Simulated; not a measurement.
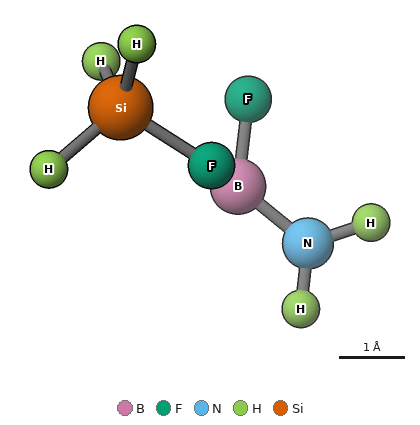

Figure 1. The input geometry (ball-and-stick view, seen at a tilt).

Molecular dynamics of BSiNH₅F₂ (part 1 of 3)

BSiNH₅F₂, multiplicity 2, computed with UKS PBE-D4/cc-pVDZ.

It belongs to a series of runs on one base structure; here: dynamics from the highest image of the converged band.

Input file:
```yaml
crystal:
  periodic: [false, false, false]
  atoms:
    - { symbol: B, position_ang: [0.381484, -0.57646, -0.11416] }
    - { symbol: F, position_ang: [0.830207, 0.772171, 2.290364] }
    - { symbol: "N", position_ang: [1.289044, -0.007807, -1.008094] }
    - { symbol: H, position_ang: [2.258641, -0.310392, -1.070361] }
    - { symbol: H, position_ang: [1.062848, 0.816622, -1.575159] }
    - { symbol: F, position_ang: [-0.897538, -0.143464, -0.009874] }
    - { symbol: Si, position_ang: [-0.091684, 0.013025, 3.460814] }
    - { symbol: H, position_ang: [-1.170883, -0.78744, 2.789807] }
    - { symbol: H, position_ang: [0.822934, -0.870377, 4.266899] }
    - { symbol: H, position_ang: [-0.683253, 1.094122, 4.326964] }
magnetization:
  spin_polarized: true
  initial_magnetization: 1
basis:
  gaussian: { orbitals: cc-pVDZ }
hamiltonian:
  xc: pbe
  dispersion: d4
md:
  timestep: 0.5
  n_steps: 200
  ensemble: nve
  temperature: 100.0
  initial_velocities: maxwell_boltzmann
  seed: 3527
```

Launched with:
```bash
dft run input.yaml --threads 4 --pin off --max-ram 5120MiB --backend cpu --events-out ev --progress --plain --runs-dir out
```

Log:
```
Engine: dft, aarch64-unknown-linux-gnu
Functional definition: PBE
  parameter kappa = 0.804
  parameter beta = 0.06672455060314922
  exchange = pbe_x(kappa = kappa, mu = beta*pi^2/3)
  correlation = pbe_c(beta = beta)
1152 factors; their error is unknown
mean field evaluation 1: about -15540.5196 eV, gradient 4.6e1 eV
mean field evaluation 2: about -15516.9962 eV, gradient 8.3e1 eV
mean field evaluation 4: about -15548.2865 eV, gradient 6.7e0 eV
mean field evaluation 8: about -15548.4180 eV, gradient 3.1e-1 eV
mean field evaluation 16: about -15548.3752 eV, gradient 2.1e-4 eV
mean field -15548.37523195 eV, -571.3922507070 hartree, gradient 2.5e-5 eV, S^2 0.752878; 0 other end points of the search recorded, 0 dependent functions left out
the calculation of the forces begins
reference -15548.37527334 eV, -571.3922522281 hartree; 25, 24 occupied and 74, 75 virtual orbitals, 1152 factors
md step     0: t =     0.00 fs  T =   100.0 K  F+E_penalty+E_count = -15548.52536817 eV  E_kin = 0.103408 eV  conserved = -15548.42196017 eV  (31 SCF iters)
these checks for a lower state are left out or cut short: starts, cluster_reference, orbital_swaps, neighbouring_geometries, increment
1152 factors; their error is unknown
mean field -15548.37345847 eV, -571.3921855327 hartree, gradient 1.6e-5 eV, S^2 0.752862; 0 other end points of the search recorded, 0 dependent functions left out
the calculation of the forces begins
reference -15548.37349987 eV, -571.3921870543 hartree; 25, 24 occupied and 74, 75 virtual orbitals, 1152 factors
md step     1: t =     0.50 fs  T =    98.3 K  F+E_penalty+E_count = -15548.52361696 eV  E_kin = 0.101692 eV  conserved = -15548.42192516 eV  (33 SCF iters)
[... from here on the SCF iterations and repeated set-up lines of each step are left out, up to the last step ...]
md step     2: t =     1.00 fs  T =    93.9 K  F+E_penalty+E_count = -15548.51893187 eV  E_kin = 0.097097 eV  conserved = -15548.42183450 eV  (33 SCF iters)
md step     3: t =     1.50 fs  T =    88.0 K  F+E_penalty+E_count = -15548.51271535 eV  E_kin = 0.090992 eV  conserved = -15548.42172322 eV  (33 SCF iters)
md step     4: t =     2.00 fs  T =    82.2 K  F+E_penalty+E_count = -15548.50668418 eV  E_kin = 0.085046 eV  conserved = -15548.42163801 eV  (26 SCF iters)
md step     5: t =     2.50 fs  T =    77.9 K  F+E_penalty+E_count = -15548.50215425 eV  E_kin = 0.080540 eV  conserved = -15548.42161384 eV  (25 SCF iters)
md step     6: t =     3.00 fs  T =    75.3 K  F+E_penalty+E_count = -15548.49950789 eV  E_kin = 0.077853 eV  conserved = -15548.42165489 eV  (26 SCF iters)
md step     7: t =     3.50 fs  T =    73.9 K  F+E_penalty+E_count = -15548.49812758 eV  E_kin = 0.076394 eV  conserved = -15548.42173323 eV  (26 SCF iters)
md step     8: t =     4.00 fs  T =    72.5 K  F+E_penalty+E_count = -15548.49681663 eV  E_kin = 0.075011 eV  conserved = -15548.42180598 eV  (27 SCF iters)
md step     9: t =     4.50 fs  T =    70.2 K  F+E_penalty+E_count = -15548.49445255 eV  E_kin = 0.072614 eV  conserved = -15548.42183853 eV  (27 SCF iters)
md step    10: t =     5.00 fs  T =    66.4 K  F+E_penalty+E_count = -15548.49052354 eV  E_kin = 0.068704 eV  conserved = -15548.42181921 eV  (27 SCF iters)
md step    11: t =     5.50 fs  T =    61.5 K  F+E_penalty+E_count = -15548.48531877 eV  E_kin = 0.063559 eV  conserved = -15548.42176010 eV  (27 SCF iters)
md step    12: t =     6.00 fs  T =    56.2 K  F+E_penalty+E_count = -15548.47975211 eV  E_kin = 0.058065 eV  conserved = -15548.42168747 eV  (26 SCF iters)
md step    13: t =     6.50 fs  T =    51.6 K  F+E_penalty+E_count = -15548.47495794 eV  E_kin = 0.053329 eV  conserved = -15548.42162939 eV  (26 SCF iters)
md step    14: t =     7.00 fs  T =    48.6 K  F+E_penalty+E_count = -15548.47184782 eV  E_kin = 0.050241 eV  conserved = -15548.42160679 eV  (26 SCF iters)
md step    15: t =     7.50 fs  T =    47.5 K  F+E_penalty+E_count = -15548.47077984 eV  E_kin = 0.049152 eV  conserved = -15548.42162741 eV  (26 SCF iters)
md step    16: t =     8.00 fs  T =    48.1 K  F+E_penalty+E_count = -15548.47143245 eV  E_kin = 0.049748 eV  conserved = -15548.42168477 eV  (27 SCF iters)
md step    17: t =     8.50 fs  T =    49.5 K  F+E_penalty+E_count = -15548.47290737 eV  E_kin = 0.051148 eV  conserved = -15548.42175977 eV  (27 SCF iters)
md step    18: t =     9.00 fs  T =    50.5 K  F+E_penalty+E_count = -15548.47403539 eV  E_kin = 0.052210 eV  conserved = -15548.42182523 eV  (27 SCF iters)
md step    19: t =     9.50 fs  T =    50.2 K  F+E_penalty+E_count = -15548.47380684 eV  E_kin = 0.051953 eV  conserved = -15548.42185384 eV  (32 SCF iters)
md step    20: t =    10.00 fs  T =    48.3 K  F+E_penalty+E_count = -15548.47179716 eV  E_kin = 0.049968 eV  conserved = -15548.42182874 eV  (33 SCF iters)
md step    21: t =    10.50 fs  T =    45.1 K  F+E_penalty+E_count = -15548.46842236 eV  E_kin = 0.046669 eV  conserved = -15548.42175316 eV  (27 SCF iters)
md step    22: t =    11.00 fs  T =    41.8 K  F+E_penalty+E_count = -15548.46487687 eV  E_kin = 0.043223 eV  conserved = -15548.42165387 eV  (32 SCF iters)
md step    23: t =    11.50 fs  T =    39.8 K  F+E_penalty+E_count = -15548.46270991 eV  E_kin = 0.041137 eV  conserved = -15548.42157304 eV  (27 SCF iters)
md step    24: t =    12.00 fs  T =    40.3 K  F+E_penalty+E_count = -15548.46317380 eV  E_kin = 0.041625 eV  conserved = -15548.42154895 eV  (26 SCF iters)
md step    25: t =    12.50 fs  T =    43.6 K  F+E_penalty+E_count = -15548.46663892 eV  E_kin = 0.045043 eV  conserved = -15548.42159547 eV  (26 SCF iters)
md step    26: t =    13.00 fs  T =    49.0 K  F+E_penalty+E_count = -15548.47238421 eV  E_kin = 0.050691 eV  conserved = -15548.42169350 eV  (26 SCF iters)
md step    27: t =    13.50 fs  T =    55.2 K  F+E_penalty+E_count = -15548.47888850 eV  E_kin = 0.057087 eV  conserved = -15548.42180123 eV  (26 SCF iters)
md step    28: t =    14.00 fs  T =    60.5 K  F+E_penalty+E_count = -15548.48446994 eV  E_kin = 0.062594 eV  conserved = -15548.42187615 eV  (26 SCF iters)
md step    29: t =    14.50 fs  T =    63.9 K  F+E_penalty+E_count = -15548.48794307 eV  E_kin = 0.066049 eV  conserved = -15548.42189436 eV  (27 SCF iters)
md step    30: t =    15.00 fs  T =    64.9 K  F+E_penalty+E_count = -15548.48899716 eV  E_kin = 0.067140 eV  conserved = -15548.42185762 eV  (27 SCF iters)
md step    31: t =    15.50 fs  T =    64.2 K  F+E_penalty+E_count = -15548.48818287 eV  E_kin = 0.066396 eV  conserved = -15548.42178714 eV  (26 SCF iters)
md step    32: t =    16.00 fs  T =    62.7 K  F+E_penalty+E_count = -15548.48658861 eV  E_kin = 0.064876 eV  conserved = -15548.42171233 eV  (26 SCF iters)
md step    33: t =    16.50 fs  T =    61.6 K  F+E_penalty+E_count = -15548.48538232 eV  E_kin = 0.063723 eV  conserved = -15548.42165940 eV  (26 SCF iters)
md step    34: t =    17.00 fs  T =    61.6 K  F+E_penalty+E_count = -15548.48539485 eV  E_kin = 0.063750 eV  conserved = -15548.42164451 eV  (26 SCF iters)
md step    35: t =    17.50 fs  T =    63.0 K  F+E_penalty+E_count = -15548.48686227 eV  E_kin = 0.065192 eV  conserved = -15548.42167003 eV  (26 SCF iters)
md step    36: t =    18.00 fs  T =    65.4 K  F+E_penalty+E_count = -15548.48938354 eV  E_kin = 0.067658 eV  conserved = -15548.42172539 eV  (26 SCF iters)
md step    37: t =    18.50 fs  T =    68.0 K  F+E_penalty+E_count = -15548.49209065 eV  E_kin = 0.070301 eV  conserved = -15548.42178960 eV  (26 SCF iters)
md step    38: t =    19.00 fs  T =    69.8 K  F+E_penalty+E_count = -15548.49398404 eV  E_kin = 0.072147 eV  conserved = -15548.42183694 eV  (33 SCF iters)
md step    39: t =    19.50 fs  T =    70.1 K  F+E_penalty+E_count = -15548.49433739 eV  E_kin = 0.072492 eV  conserved = -15548.42184555 eV  (33 SCF iters)
md step    40: t =    20.00 fs  T =    68.9 K  F+E_penalty+E_count = -15548.49303360 eV  E_kin = 0.071226 eV  conserved = -15548.42180754 eV  (34 SCF iters)
md step    41: t =    20.50 fs  T =    66.7 K  F+E_penalty+E_count = -15548.49067852 eV  E_kin = 0.068943 eV  conserved = -15548.42173570 eV  (27 SCF iters)
md step    42: t =    21.00 fs  T =    64.5 K  F+E_penalty+E_count = -15548.48839207 eV  E_kin = 0.066730 eV  conserved = -15548.42166206 eV  (26 SCF iters)
md step    43: t =    21.50 fs  T =    63.5 K  F+E_penalty+E_count = -15548.48730946 eV  E_kin = 0.065685 eV  conserved = -15548.42162454 eV  (26 SCF iters)
md step    44: t =    22.00 fs  T =    64.2 K  F+E_penalty+E_count = -15548.48800157 eV  E_kin = 0.066355 eV  conserved = -15548.42164656 eV  (26 SCF iters)
md step    45: t =    22.50 fs  T =    66.1 K  F+E_penalty+E_count = -15548.49012230 eV  E_kin = 0.068400 eV  conserved = -15548.42172199 eV  (26 SCF iters)
md step    46: t =    23.00 fs  T =    68.4 K  F+E_penalty+E_count = -15548.49250499 eV  E_kin = 0.070688 eV  conserved = -15548.42181693 eV  (31 SCF iters)
md step    47: t =    23.50 fs  T =    69.4 K  F+E_penalty+E_count = -15548.49367901 eV  E_kin = 0.071791 eV  conserved = -15548.42188810 eV  (27 SCF iters)
md step    48: t =    24.00 fs  T =    68.3 K  F+E_penalty+E_count = -15548.49253316 eV  E_kin = 0.070628 eV  conserved = -15548.42190494 eV  (27 SCF iters)
md step    49: t =    24.50 fs  T =    64.7 K  F+E_penalty+E_count = -15548.48879130 eV  E_kin = 0.066929 eV  conserved = -15548.42186209 eV  (28 SCF iters)
md step    50: t =    25.00 fs  T =    59.3 K  F+E_penalty+E_count = -15548.48310561 eV  E_kin = 0.061328 eV  conserved = -15548.42177755 eV  (27 SCF iters)
md step    51: t =    25.50 fs  T =    53.3 K  F+E_penalty+E_count = -15548.47678524 eV  E_kin = 0.055103 eV  conserved = -15548.42168215 eV  (27 SCF iters)
md step    52: t =    26.00 fs  T =    48.1 K  F+E_penalty+E_count = -15548.47132073 eV  E_kin = 0.049714 eV  conserved = -15548.42160651 eV  (28 SCF iters)
md step    53: t =    26.50 fs  T =    44.8 K  F+E_penalty+E_count = -15548.46790037 eV  E_kin = 0.046328 eV  conserved = -15548.42157220 eV  (27 SCF iters)
md step    54: t =    27.00 fs  T =    44.0 K  F+E_penalty+E_count = -15548.46706603 eV  E_kin = 0.045479 eV  conserved = -15548.42158693 eV  (26 SCF iters)
md step    55: t =    27.50 fs  T =    45.4 K  F+E_penalty+E_count = -15548.46858916 eV  E_kin = 0.046946 eV  conserved = -15548.42164359 eV  (26 SCF iters)
md step    56: t =    28.00 fs  T =    48.2 K  F+E_penalty+E_count = -15548.47158419 eV  E_kin = 0.049862 eV  conserved = -15548.42172239 eV  (26 SCF iters)
md step    57: t =    28.50 fs  T =    51.3 K  F+E_penalty+E_count = -15548.47482471 eV  E_kin = 0.053029 eV  conserved = -15548.42179586 eV  (27 SCF iters)
md step    58: t =    29.00 fs  T =    53.5 K  F+E_penalty+E_count = -15548.47717825 eV  E_kin = 0.055341 eV  conserved = -15548.42183676 eV  (27 SCF iters)
md step    59: t =    29.50 fs  T =    54.3 K  F+E_penalty+E_count = -15548.47802926 eV  E_kin = 0.056201 eV  conserved = -15548.42182851 eV  (28 SCF iters)
md step    60: t =    30.00 fs  T =    53.9 K  F+E_penalty+E_count = -15548.47752878 eV  E_kin = 0.055755 eV  conserved = -15548.42177411 eV  (27 SCF iters)
md step    61: t =    30.50 fs  T =    53.0 K  F+E_penalty+E_count = -15548.47653532 eV  E_kin = 0.054837 eV  conserved = -15548.42169880 eV  (26 SCF iters)
md step    62: t =    31.00 fs  T =    52.8 K  F+E_penalty+E_count = -15548.47621753 eV  E_kin = 0.054577 eV  conserved = -15548.42164077 eV  (26 SCF iters)
md step    63: t =    31.50 fs  T =    54.0 K  F+E_penalty+E_count = -15548.47746679 eV  E_kin = 0.055835 eV  conserved = -15548.42163188 eV  (26 SCF iters)
md step    64: t =    32.00 fs  T =    56.8 K  F+E_penalty+E_count = -15548.48041456 eV  E_kin = 0.058736 eV  conserved = -15548.42167872 eV  (27 SCF iters)
md step    65: t =    32.50 fs  T =    60.5 K  F+E_penalty+E_count = -15548.48433551 eV  E_kin = 0.062578 eV  conserved = -15548.42175780 eV  (26 SCF iters)
md step    66: t =    33.00 fs  T =    64.0 K  F+E_penalty+E_count = -15548.48800532 eV  E_kin = 0.066176 eV  conserved = -15548.42182931 eV  (26 SCF iters)
md step    67: t =    33.50 fs  T =    66.2 K  F+E_penalty+E_count = -15548.49030789 eV  E_kin = 0.068448 eV  conserved = -15548.42185963 eV  (27 SCF iters)
md step    68: t =    34.00 fs  T =    66.6 K  F+E_penalty+E_count = -15548.49075561 eV  E_kin = 0.068918 eV  conserved = -15548.42183722 eV  (27 SCF iters)
md step    69: t =    34.50 fs  T =    65.7 K  F+E_penalty+E_count = -15548.48967681 eV  E_kin = 0.067902 eV  conserved = -15548.42177443 eV  (27 SCF iters)
md step    70: t =    35.00 fs  T =    64.2 K  F+E_penalty+E_count = -15548.48803472 eV  E_kin = 0.066336 eV  conserved = -15548.42169825 eV  (31 SCF iters)
md step    71: t =    35.50 fs  T =    63.2 K  F+E_penalty+E_count = -15548.48701359 eV  E_kin = 0.065376 eV  conserved = -15548.42163745 eV  (26 SCF iters)
md step    72: t =    36.00 fs  T =    63.8 K  F+E_penalty+E_count = -15548.48756572 eV  E_kin = 0.065953 eV  conserved = -15548.42161308 eV  (26 SCF iters)
md step    73: t =    36.50 fs  T =    66.2 K  F+E_penalty+E_count = -15548.49007449 eV  E_kin = 0.068441 eV  conserved = -15548.42163358 eV  (26 SCF iters)
md step    74: t =    37.00 fs  T =    70.1 K  F+E_penalty+E_count = -15548.49421708 eV  E_kin = 0.072523 eV  conserved = -15548.42169370 eV  (26 SCF iters)
md step    75: t =    37.50 fs  T =    74.7 K  F+E_penalty+E_count = -15548.49904577 eV  E_kin = 0.077269 eV  conserved = -15548.42177653 eV  (26 SCF iters)
md step    76: t =    38.00 fs  T =    78.7 K  F+E_penalty+E_count = -15548.50325898 eV  E_kin = 0.081402 eV  conserved = -15548.42185718 eV  (33 SCF iters)
md step    77: t =    38.50 fs  T =    80.9 K  F+E_penalty+E_count = -15548.50559842 eV  E_kin = 0.083690 eV  conserved = -15548.42190886 eV  (33 SCF iters)
md step    78: t =    39.00 fs  T =    80.6 K  F+E_penalty+E_count = -15548.50527244 eV  E_kin = 0.083362 eV  conserved = -15548.42191084 eV  (33 SCF iters)
md step    79: t =    39.50 fs  T =    77.8 K  F+E_penalty+E_count = -15548.50227377 eV  E_kin = 0.080416 eV  conserved = -15548.42185802 eV  (34 SCF iters)
md step    80: t =    40.00 fs  T =    73.2 K  F+E_penalty+E_count = -15548.49744781 eV  E_kin = 0.075681 eV  conserved = -15548.42176697 eV  (27 SCF iters)
md step    81: t =    40.50 fs  T =    68.2 K  F+E_penalty+E_count = -15548.49222371 eV  E_kin = 0.070550 eV  conserved = -15548.42167340 eV  (26 SCF iters)
md step    82: t =    41.00 fs  T =    64.3 K  F+E_penalty+E_count = -15548.48805835 eV  E_kin = 0.066441 eV  conserved = -15548.42161725 eV  (26 SCF iters)
md step    83: t =    41.50 fs  T =    62.1 K  F+E_penalty+E_count = -15548.48582435 eV  E_kin = 0.064203 eV  conserved = -15548.42162171 eV  (26 SCF iters)
md step    84: t =    42.00 fs  T =    61.7 K  F+E_penalty+E_count = -15548.48545970 eV  E_kin = 0.063780 eV  conserved = -15548.42167922 eV  (26 SCF iters)
md step    85: t =    42.50 fs  T =    62.2 K  F+E_penalty+E_count = -15548.48608151 eV  E_kin = 0.064325 eV  conserved = -15548.42175640 eV  (26 SCF iters)
md step    86: t =    43.00 fs  T =    62.5 K  F+E_penalty+E_count = -15548.48649202 eV  E_kin = 0.064678 eV  conserved = -15548.42181410 eV  (26 SCF iters)
md step    87: t =    43.50 fs  T =    61.8 K  F+E_penalty+E_count = -15548.48577860 eV  E_kin = 0.063950 eV  conserved = -15548.42182811 eV  (26 SCF iters)
md step    88: t =    44.00 fs  T =    59.9 K  F+E_penalty+E_count = -15548.48369520 eV  E_kin = 0.061897 eV  conserved = -15548.42179776 eV  (26 SCF iters)
md step    89: t =    44.50 fs  T =    57.0 K  F+E_penalty+E_count = -15548.48068630 eV  E_kin = 0.058945 eV  conserved = -15548.42174099 eV  (26 SCF iters)
md step    90: t =    45.00 fs  T =    54.1 K  F+E_penalty+E_count = -15548.47761810 eV  E_kin = 0.055935 eV  conserved = -15548.42168312 eV  (26 SCF iters)
md step    91: t =    45.50 fs  T =    52.0 K  F+E_penalty+E_count = -15548.47538684 eV  E_kin = 0.053741 eV  conserved = -15548.42164602 eV  (26 SCF iters)
md step    92: t =    46.00 fs  T =    51.2 K  F+E_penalty+E_count = -15548.47457079 eV  E_kin = 0.052929 eV  conserved = -15548.42164218 eV  (26 SCF iters)
md step    93: t =    46.50 fs  T =    51.8 K  F+E_penalty+E_count = -15548.47522795 eV  E_kin = 0.053555 eV  conserved = -15548.42167267 eV  (31 SCF iters)
md step    94: t =    47.00 fs  T =    53.3 K  F+E_penalty+E_count = -15548.47687622 eV  E_kin = 0.055148 eV  conserved = -15548.42172794 eV  (26 SCF iters)
md step    95: t =    47.50 fs  T =    55.0 K  F+E_penalty+E_count = -15548.47864708 eV  E_kin = 0.056857 eV  conserved = -15548.42178990 eV  (26 SCF iters)
md step    96: t =    48.00 fs  T =    55.8 K  F+E_penalty+E_count = -15548.47957540 eV  E_kin = 0.057739 eV  conserved = -15548.42183603 eV  (27 SCF iters)
md step    97: t =    48.50 fs  T =    55.2 K  F+E_penalty+E_count = -15548.47895876 eV  E_kin = 0.057114 eV  conserved = -15548.42184509 eV  (28 SCF iters)
md step    98: t =    49.00 fs  T =    53.1 K  F+E_penalty+E_count = -15548.47668627 eV  E_kin = 0.054880 eV  conserved = -15548.42180596 eV  (27 SCF iters)
md step    99: t =    49.50 fs  T =    50.0 K  F+E_penalty+E_count = -15548.47340097 eV  E_kin = 0.051675 eV  conserved = -15548.42172608 eV  (27 SCF iters)
md step   100: t =    50.00 fs  T =    47.1 K  F+E_penalty+E_count = -15548.47036928 eV  E_kin = 0.048735 eV  conserved = -15548.42163416 eV  (26 SCF iters)
md step   101: t =    50.50 fs  T =    45.9 K  F+E_penalty+E_count = -15548.46902705 eV  E_kin = 0.047456 eV  conserved = -15548.42157090 eV  (27 SCF iters)
md step   102: t =    51.00 fs  T =    47.2 K  F+E_penalty+E_count = -15548.47035357 eV  E_kin = 0.048785 eV  conserved = -15548.42156850 eV  (26 SCF iters)
md step   103: t =    51.50 fs  T =    51.0 K  F+E_penalty+E_count = -15548.47438371 eV  E_kin = 0.052753 eV  conserved = -15548.42163101 eV  (26 SCF iters)
md step   104: t =    52.00 fs  T =    56.5 K  F+E_penalty+E_count = -15548.48014897 eV  E_kin = 0.058418 eV  conserved = -15548.42173064 eV  (26 SCF iters)
md step   105: t =    52.50 fs  T =    62.2 K  F+E_penalty+E_count = -15548.48609965 eV  E_kin = 0.064276 eV  conserved = -15548.42182380 eV  (26 SCF iters)
md step   106: t =    53.00 fs  T =    66.6 K  F+E_penalty+E_count = -15548.49077021 eV  E_kin = 0.068895 eV  conserved = -15548.42187497 eV  (27 SCF iters)
md step   107: t =    53.50 fs  T =    69.1 K  F+E_penalty+E_count = -15548.49333235 eV  E_kin = 0.071461 eV  conserved = -15548.42187180 eV  (27 SCF iters)
```

The PBE-D4/cc-pVDZ dynamics run behind this (10 atoms in its input) took 3.9 min on 4 threads of Arm Neoverse V2, with a peak memory of 0.16 GiB. The host was shared, and the program was a development build.
